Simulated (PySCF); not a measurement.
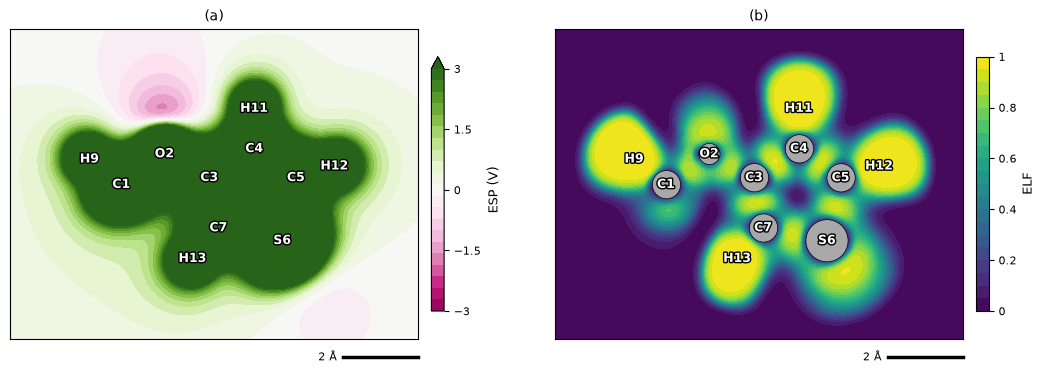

Figure. C5H6OS. (a) electrostatic potential; (b) electron localisation function on the plane of atoms S6, C5 and H12. Grey discs cover the atomic cores in the ELF map.

Geometry: GFN2-xTB.

Level of theory: B3LYP/def2-SVPD, SCF density, in a chloroform solvent model in PySCF 2.14.0.

Input

```
{"job": {"xc": "B3LYP", "basis": "def2-SVPD", "nstates": 6, "ntriplets": 0, "solvent": "chloroform", "kind": "uv"}, "charge": 0, "multiplicity": 1}
C      2.208509    -0.021671     0.115599
O      1.106395    -0.622451    -0.518363
C     -0.122934    -0.166370    -0.166564
C     -1.282095    -0.734835    -0.768956
C     -2.427161    -0.175551    -0.314266
S     -2.133189     1.051528     0.851875
C     -0.430142     0.812294     0.730445
H      2.255691     1.050839    -0.100560
H      3.091865    -0.513451    -0.287610
H      2.171296    -0.167240     1.200351
H     -1.226750    -1.519263    -1.500068
H     -3.435702    -0.407194    -0.591594
H      0.219831     1.413852     1.331982
```

Run with:

```sh
OMP_NUM_THREADS=1 python ens_run.py task.json out
```

> Interpret the plot.

- Atoms in the plane: C, O, S and H.
- C–C (1.35 Å): the ELF peaks at about 0.95 between the atoms; a covalent bond.
- C–O (1.36 Å): the ELF peaks at about 0.90 between the atoms (a polar covalent bond).
- C–S (1.72 Å): the ELF peaks at about 0.90 between the atoms (a covalent bond).
- C–H (1.07 Å): the ELF climbs to about 1 towards the hydrogen, as it does in any bond to H; an ordinary covalent bond to hydrogen.
- C–O (1.41 Å): the ELF peaks at about 0.90 between the atoms, as expected for a shared but strongly polarised pair.
- The ELF also peaks beside S6 and O2, away from the bonds: lone-pair regions.
- Outside the dense part of the molecule the potential is most negative (−1.6 V) near O2.

The TDDFT B3LYP/def2-SVPD run behind this (13 atoms in its input) took 28 s on one thread of Arm Neoverse V1, with a peak memory of 0.87 GiB. The host was shared, so the time is rough.
